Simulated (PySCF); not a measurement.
**Frequency calculation of SiH₃F**

SiH₃F, computed with RKS PBE0-D4/def2-TZVP, density fitting (PySCF 2.14.0).

The geometry comes from this level: PBE0-D4/def2-TZVP.

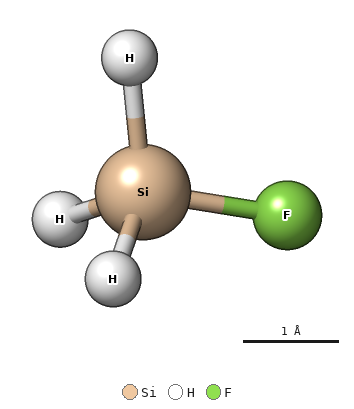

The input geometry (ball-and-stick view, seen at a tilt). Bond lengths as drawn: F–Si 1.60 Å and H–Si 1.48 Å.

### Results in brief

- outcome: converged
- total energy: −10640.1894 eV
- hardware: 4 threads of Intel Xeon @ 2.50GHz, 180 GiB of memory available, shared host
- wall time: 57 s (CPU time 2.9 min)
- peak memory: 1.2 GiB

### The input
```python
import json, numpy as np
from pyscf import gto, scf, dft, mp, cc
EV, BOHR = 27.211386245988, 0.529177210903
mol = gto.M(atom="""
Si -0.235710 1.440349 -0.833787
H 0.706281 0.481030 -1.457417
H -0.602398 2.508721 -1.792835
H -1.446886 0.739777 -0.346045
F 0.492356 2.117966 0.419754
""", basis="def2-tzvp", charge=0, spin=0, max_memory=8670, verbose=0)
def mean_field(mol, dm=None):
    mf = dft.RKS(mol, xc="pbe0").density_fit()
    mf.conv_tol = 1e-9; mf.grids.level = 4
    mf.kernel(dm0=dm)
    if not mf.converged: mf = mf.newton().run(mf.mo_coeff, mf.mo_occ)
    assert mf.converged
    return mf
def d4(mol):
    from pyscf.dispersion.dftd4 import DFTD4Dispersion
    real = gto.M(atom=[(mol.atom_pure_symbol(i), mol.atom_coord(i)) for i in range(5)], unit='B', charge=mol.charge, spin=None, basis='def2-svp', verbose=0)
    r = DFTD4Dispersion(real, xc="pbe0", atm=True).get_dispersion(grad=True); return r["energy"], r["gradient"]
def energy_and_gradient(mol, dm=None):
    mf = mean_field(mol, dm); e, g = d4(mol)
    return mf, (mf.e_tot + e) * EV, (mf.nuc_grad_method().kernel()[:5] + g) * EV / BOHR
out = {}
from pyscf.hessian import thermo
mf = mean_field(mol); n = mol.natm; h = mf.Hessian().kernel(); x0 = mol.atom_coords()
for i in range(n):
    for a in range(3):
        g = []
        for s in (1, -1):
            x = x0.copy(); x[i, a] += s * 0.005; g.append(d4(mol.set_geom_(x, unit='B', inplace=False))[1])
        h[i, :, a, :] += (g[0] - g[1]) / 0.01
for i in range(n): h[i, i] -= h[i].sum(0)  # translational sum rule: the analytic Hessian lacks the grid's response
w = thermo.harmonic_analysis(mol, h, imaginary_freq=False)['freq_wavenumber']; r = w[w > 0] * 1.239842e-4; T = [298.15, 498.15, 698.15, 898.15]
print("Vibrations: " + " ".join(f"{a:.2f}" for a in w) + f" cm⁻¹, zero-point energy {r.sum() / 2:.6f} eV")
A = [r.sum() / 2 + 8.617333e-5 * t * np.log(1 - np.exp(-r / 8.617333e-5 / t)).sum() for t in T]
out.update(energy=(mf.e_tot + d4(mol)[0]) * EV, converged=True, hessian=(h.transpose(0, 2, 1, 3).reshape(3 * n, -1) * EV / BOHR**2).round(5).tolist(), temperatures=T, free_energy=A)
out['s2'] = mf.spin_square()[0]; out['nelec'] = mol.nelec
print(f"Total energy {out['energy']:.6f} eV, <S^2> {out['s2']:.4f}")
json.dump(out, open("out.json", "w"), default=float)
```

Run as:
```bash
OMP_NUM_THREADS=4 python run.py
```

### What the program printed
```
Vibrations: 722.42 722.67 879.28 955.68 955.87 986.55 2246.71 2254.38 2255.30 cm⁻¹, zero-point energy 0.742594 eV
Total energy -10640.189434 eV, <S^2> 0.0000
```

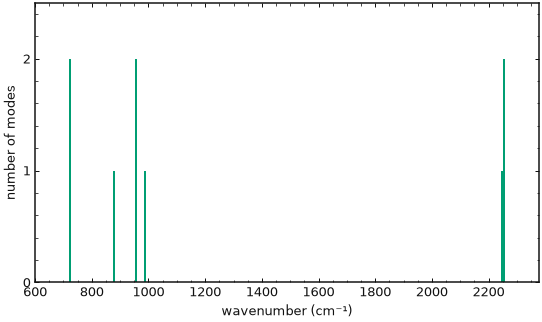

Harmonic vibrational wavenumbers from the force constants; neighbouring modes closer than 7 cm⁻¹ are counted in one stick. 9 modes from 722 to 2255 cm⁻¹, none imaginary.
